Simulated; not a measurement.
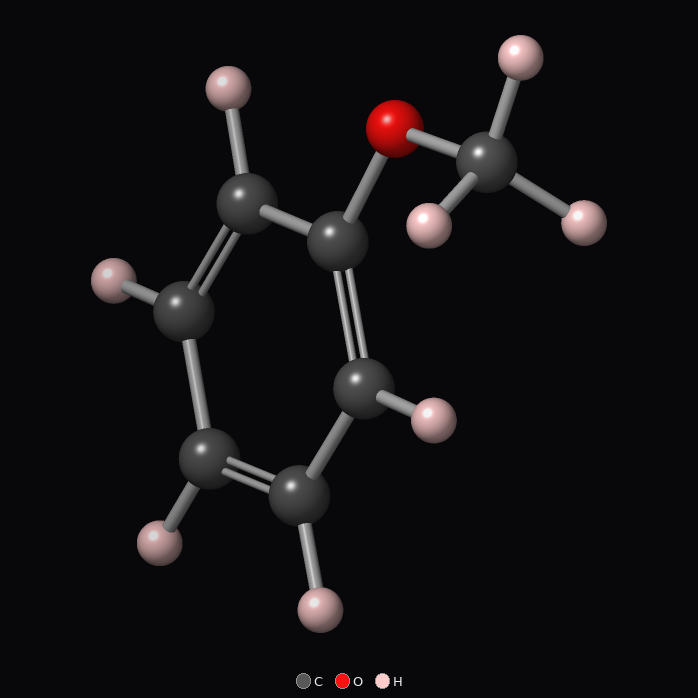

The picture shows the input geometry.

The calculation was set up as follows.

```yaml
crystal:
  periodic: [false, false, false]
  atoms:
    - {symbol: C, position_ang: [2.042113, -1.703162, -0.242863]}
    - {symbol: O, position_ang: [0.846736, -1.584624, 0.486726]}
    - {symbol: C, position_ang: [0.081875, -0.489170, 0.272266]}
    - {symbol: C, position_ang: [0.401529, 0.526755, -0.622063]}
    - {symbol: C, position_ang: [-0.458866, 1.609215, -0.763123]}
    - {symbol: C, position_ang: [-1.627460, 1.690799, -0.027714]}
    - {symbol: C, position_ang: [-1.938506, 0.670114, 0.863887]}
    - {symbol: C, position_ang: [-1.094529, -0.412051, 1.015928]}
    - {symbol: H, position_ang: [2.500270, -2.639118, 0.072548]}
    - {symbol: H, position_ang: [2.728594, -0.876664, -0.028100]}
    - {symbol: H, position_ang: [1.853415, -1.740868, -1.321500]}
    - {symbol: H, position_ang: [1.309320, 0.486757, -1.208924]}
    - {symbol: H, position_ang: [-0.202088, 2.396937, -1.462599]}
    - {symbol: H, position_ang: [-2.291431, 2.538559, -0.144807]}
    - {symbol: H, position_ang: [-2.850656, 0.718591, 1.447963]}
    - {symbol: H, position_ang: [-1.323317, -1.214872, 1.706574]}
basis:
  gaussian: {orbitals: def2-SVP}
hamiltonian: {xc: {name: PBE}}
correlation: {method: rpa}
md: {timestep: 0.5 fs, n_steps: 20, ensemble: nve, temperature: 1000, initial_velocities: maxwell_boltzmann, seed: 302}
```

It was started with:

```sh
dft run in.yaml --threads 2 --pin off --events-out ev --progress --plain --max-ram 32768MiB --backend cpu
```

Output:

```
Error: forces are implemented only for Hartree–Fock and Kohn–Sham states of molecules, for MP2, coupled cluster and FCI on these and for active spaces without a correction or with SC-NEVPT2: ask for no forces
```

The program refused the input.

The run behind this (16 atoms in its input) lasted 0.05 s of wall time on 2 threads of AMD EPYC 7R13. The host was shared with other jobs. The program was a development build.
